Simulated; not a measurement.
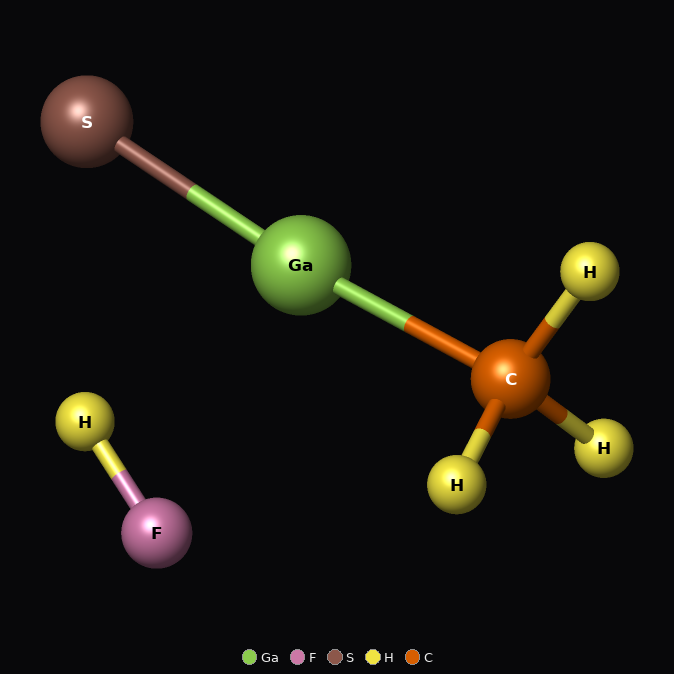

Sticks follow a distance rule. Harmonic vibrations computed with RKS PBE0-D4/def2-TZVP at a stationary point of the same level.

### How many imaginary frequencies does it have?

A minimum: no imaginary frequency, and the lowest mode lies at 45 cm⁻¹.

### List the wavenumbers.

18 modes: 45, 112, 121, 129, 197, 495, 647, 667, 744, 758, 877, 1233, 1441, 1441, 3068, 3164, 3169, 3210 cm⁻¹.

Run time: the PBE0-D4/def2-TZVP vibrational analysis behind this (8 atoms in its input) took 99 s of wall time on 4 threads (processor not recorded). The program was a development build.
